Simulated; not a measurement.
**CH4Se (SMILES C[SeH]): CCSD/def2-TZVP (sfX2C, density fitting with def2-universal-jkfit)**

What is the energy change on altering one bond length of CH4Se at CCSD/def2-TZVP (sfX2C, density fitting with def2-universal-jkfit)? 

The results are computed with an electronic-structure code.

**1. The system as given**

CH4Se has 6 atoms, charge 0, and is taken as a singlet. SMILES: `C[SeH]`. The coordinates come from a PBE0-D4/def2-TZVP relaxation.

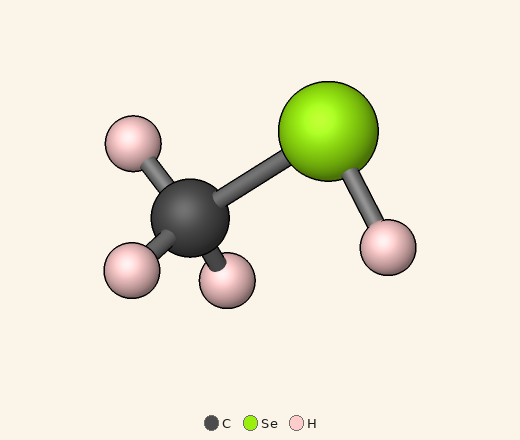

The structure, seen from a chosen angle (carbon dark grey, selenium green, hydrogen pink).

**2. The energy at CCSD/def2-TZVP (sfX2C, density fitting with def2-universal-jkfit)**

File molecule.yaml:

```yaml
crystal:
  periodic: [false, false, false]
  atoms:
    - {symbol: C, position_ang: [-0.134400, -0.353500, -0.393800]}
    - {symbol: Se, position_ang: [0.854300, 0.256800, 1.170700]}
    - {symbol: H, position_ang: [-1.197900, -0.413200, -0.174800]}
    - {symbol: H, position_ang: [0.243900, -1.350000, -0.617200]}
    - {symbol: H, position_ang: [0.051300, 0.300400, -1.242700]}
    - {symbol: H, position_ang: [0.182800, 1.559600, 1.257800]}
basis:
  gaussian: {orbitals: def2-TZVP, fitting: {mean_field: def2-universal-jkfit}}
hamiltonian: {pseudopotentials: {relativity: scalar}}
correlation: {method: ccsd, electrons: outside_noble_gas}
```

Run with:

```bash
$ dft run molecule.yaml --threads 1 --pin off --max-ram 2610MiB --events-out events.jsonl --progress --plain --runs-dir runs
```

Standard output:

```text
Warning: RAYON_NUM_THREADS=1 ignored (pool sized by the plan → 1); use --threads N
Functional definition: HF
  name "HF"
  exchange = exact_x
  correlation = 0
413 factors; integrals over basis functions are off by at most 5.2e-1 eV
mean field evaluation 1: about -66994.6332 eV, gradient 1.9e1 eV
mean field evaluation 2: about -66995.5501 eV, gradient 7.2e0 eV
mean field evaluation 4: about -66995.7103 eV, gradient 4.2e-1 eV
mean field evaluation 8: about -66994.6324 eV, gradient 1.9e1 eV
mean field -66995.71180456 eV, -2462.0469974932 hartree, gradient 9.8e-7 eV, S^2 0.000000; 0 other end points of the search recorded, 0 dependent functions left out
15 core orbitals not correlated: weight in the atoms' cores, before any rotation towards them, 1.000 or more for the frozen orbitals, at most 0.000 for the correlated occupied ones
reference -66995.71180456 eV, -2462.0469974932 hartree; 7, 7 occupied and 81, 81 virtual orbitals, 413 factors
second order -9.01472297 eV of doubles, -0.00000000 eV of singles
cycle   1  -9.64716158 eV  change   -6.3e-1 eV  update   6.5e-2
cycle   2  -9.91366759 eV  change   -2.7e-1 eV  update   1.9e-2
cycle   3  -9.94623519 eV  change   -3.3e-2 eV  update   6.8e-3
cycle   4  -9.94595350 eV  change    2.8e-4 eV  update   1.8e-3
cycle   5  -9.94570102 eV  change    2.5e-4 eV  update   5.5e-4
cycle   6  -9.94562365 eV  change    7.7e-5 eV  update   1.9e-4
cycle   7  -9.94565364 eV  change   -3.0e-5 eV  update   5.1e-5
cycle   8  -9.94565414 eV  change   -5.1e-7 eV  update   1.5e-5
Total energy: -67005.65745871 eV, -2462.4124935416 hartree
Relativity: scalar
```

Wall time 1.6 s (1 thread of Arm Neoverse V2, shared host).

**3. The distorted shape**

File molecule.yaml:

```yaml
crystal:
  periodic: [false, false, false]
  atoms:
    - {symbol: C, position_ang: [-0.115835, -0.288129, -0.478665]}
    - {symbol: Se, position_ang: [0.872865, 0.322171, 1.085835]}
    - {symbol: H, position_ang: [-1.179335, -0.347829, -0.259665]}
    - {symbol: H, position_ang: [0.262465, -1.284629, -0.702065]}
    - {symbol: H, position_ang: [0.051300, 0.300400, -1.242700]}
    - {symbol: H, position_ang: [0.201365, 1.624971, 1.172935]}
basis:
  gaussian: {orbitals: def2-TZVP, fitting: {mean_field: def2-universal-jkfit}}
hamiltonian: {pseudopotentials: {relativity: scalar}}
correlation: {method: ccsd, electrons: outside_noble_gas}
```

Run with:

```bash
$ dft run molecule.yaml --threads 1 --pin off --max-ram 2610MiB --events-out events.jsonl --progress --plain --runs-dir runs
```

Standard output:

```text
Warning: RAYON_NUM_THREADS=1 ignored (pool sized by the plan → 1); use --threads N
[... 4 set-up lines as earlier in the session ...]
413 factors; integrals over basis functions are off by at most 5.2e-1 eV
mean field evaluation 1: about -66994.2966 eV, gradient 2.0e1 eV
mean field evaluation 2: about -66995.3054 eV, gradient 8.0e0 eV
mean field evaluation 4: about -66995.4937 eV, gradient 4.6e-1 eV
mean field evaluation 8: about -66994.2959 eV, gradient 2.0e1 eV
mean field -66995.49433270 eV, -2462.0390055495 hartree, gradient 1.3e-6 eV, S^2 0.000000; 0 other end points of the search recorded, 0 dependent functions left out
15 core orbitals not correlated: weight in the atoms' cores, before any rotation towards them, 1.000 or more for the frozen orbitals, at most 0.000 for the correlated occupied ones
reference -66995.49433270 eV, -2462.0390055495 hartree; 7, 7 occupied and 81, 81 virtual orbitals, 413 factors
second order -8.98444671 eV of doubles, -0.00000000 eV of singles
cycle   1  -9.62181199 eV  change   -6.4e-1 eV  update   6.4e-2
cycle   2  -9.88349931 eV  change   -2.6e-1 eV  update   1.9e-2
cycle   3  -9.91369121 eV  change   -3.0e-2 eV  update   6.6e-3
cycle   4  -9.91305874 eV  change    6.3e-4 eV  update   1.8e-3
cycle   5  -9.91275432 eV  change    3.0e-4 eV  update   5.4e-4
cycle   6  -9.91268200 eV  change    7.2e-5 eV  update   1.8e-4
cycle   7  -9.91271440 eV  change   -3.2e-5 eV  update   5.0e-5
cycle   8  -9.91271481 eV  change   -4.1e-7 eV  update   1.4e-5
Total energy: -67005.40704751 eV, -2462.4032910997 hartree
Relativity: scalar
```

Run time: 1.7 s. Hardware: 1 thread of Arm Neoverse V2, shared host.

**4. Results**

At CCSD/def2-TZVP (sfX2C, density fitting with def2-universal-jkfit), 15 core orbitals frozen:

```
                                                         quantity           value
                                        first shape: total energy  -2462.41249 Eh
        first shape: correlation energy (15 core orbitals frozen)      -365.5 mEh
                                       first shape: T1 diagnostic           0.010
                                    distorted shape: total energy  -2462.40329 Eh
    distorted shape: correlation energy (15 core orbitals frozen)      -364.3 mEh
                                   distorted shape: T1 diagnostic           0.010
energy change with the C1–H5 bond shortened from 1.088 to 0.979 Å        0.250 eV
```

With the C1–H5 bond shortened from 1.088 to 0.979 Å the energy rises by 0.25 eV (24.2 kJ/mol). The first shape isn't relaxed at this level, so the change isn't measured from a minimum. The basis (first shape) was contracted for non-relativistic atoms, which limits what the relativistic Hamiltonian can do in the core. The basis (distorted shape) was contracted for non-relativistic atoms, which limits what the relativistic Hamiltonian can do in the core.
